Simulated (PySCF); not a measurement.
```json
{"atom": "C", "x (Å)": "-2.0175", "y (Å)": "2.3155", "z (Å)": "0.4988"}
{"atom": "C", "x (Å)": "-1.0825", "y (Å)": "1.6610", "z (Å)": "-0.1695"}
{"atom": "Si", "x (Å)": "-0.4497", "y (Å)": "-0.0727", "z (Å)": "0.2429"}
{"atom": "N", "x (Å)": "-0.8217", "y (Å)": "-0.3105", "z (Å)": "1.9276"}
{"atom": "C", "x (Å)": "1.3762", "y (Å)": "0.0072", "z (Å)": "-0.1080"}
{"atom": "C", "x (Å)": "2.5622", "y (Å)": "0.0301", "z (Å)": "-0.3238"}
{"atom": "C", "x (Å)": "3.9836", "y (Å)": "0.0590", "z (Å)": "-0.5961"}
{"atom": "Si", "x (Å)": "-1.4185", "y (Å)": "-1.8052", "z (Å)": "-0.9313"}
{"atom": "O", "x (Å)": "-2.9811", "y (Å)": "-2.0142", "z (Å)": "-0.5124"}
{"atom": "H", "x (Å)": "-2.3665", "y (Å)": "3.2969", "z (Å)": "0.2108"}
{"atom": "H", "x (Å)": "-2.4793", "y (Å)": "1.8949", "z (Å)": "1.3777"}
{"atom": "H", "x (Å)": "-0.6545", "y (Å)": "2.1300", "z (Å)": "-1.0476"}
{"atom": "H", "x (Å)": "-0.6149", "y (Å)": "0.4389", "z (Å)": "2.5705"}
{"atom": "H", "x (Å)": "-0.5670", "y (Å)": "-1.1886", "z (Å)": "2.3524"}
{"atom": "H", "x (Å)": "4.4380", "y (Å)": "-0.8894", "z (Å)": "-0.3086"}
{"atom": "H", "x (Å)": "4.1547", "y (Å)": "0.2242", "z (Å)": "-1.6599"}
{"atom": "H", "x (Å)": "4.4576", "y (Å)": "0.8633", "z (Å)": "-0.0331"}
{"atom": "H", "x (Å)": "-0.7121", "y (Å)": "-3.0786", "z (Å)": "-0.7076"}
{"atom": "H", "x (Å)": "-1.5490", "y (Å)": "-1.5931", "z (Å)": "-2.3699"}
{"atom": "H", "x (Å)": "-3.2634", "y (Å)": "-1.9579", "z (Å)": "0.3957"}
```

Geometry: GFN2-xTB.

The calculation used PBE0/pcSseg-1, SCF density, gas phase, non-relativistic in PySCF 2.14.0.

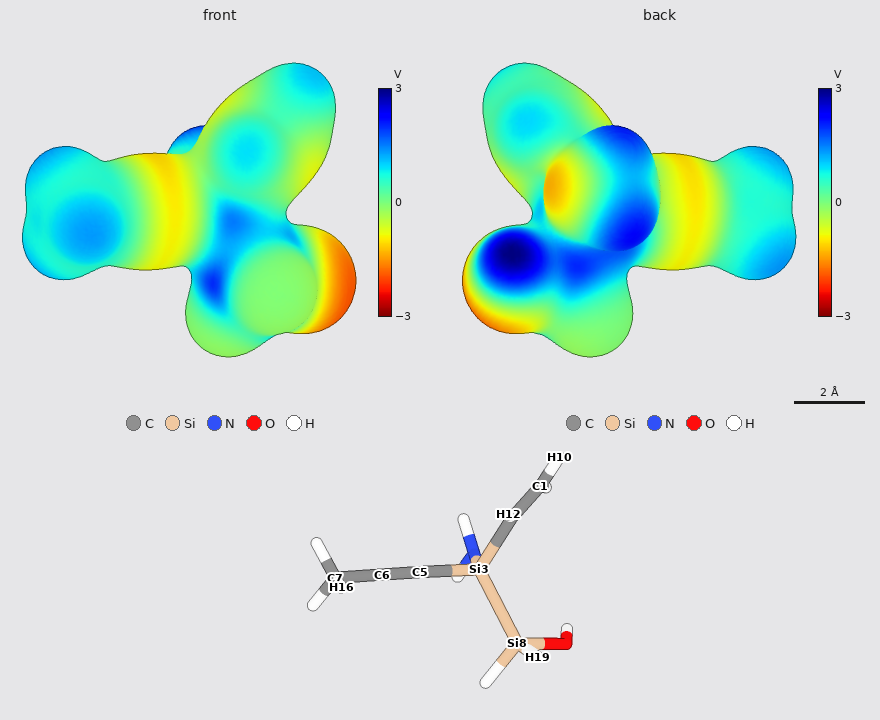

C5H11NOSi2. The electrostatic potential painted on the density surface at 0.004 e/bohr³, seen from the front and from behind; the colour scale runs from red (negative) to blue (positive). The bare structure is drawn below in the same view.

Q: Describe the electrostatic potential map.

A: The most negative region (about −1.9 V, or −44 kcal/mol for a unit charge) lies over O9, the most positive (about +2.7 V, or +62 kcal/mol for a unit charge) over H20. O9 is a likely acceptor of a hydrogen bond.

Q: What dipole moment does the calculation give?

A: Its dipole moment is 3.00 D.

Timing: the PBE0/pcSseg-1 NMR shielding run behind this (20 atoms in its input) took 56 s (wall time) on one thread of Arm Neoverse V2, with a peak memory of 1 GiB. The host was shared with other jobs, which can slow a run.
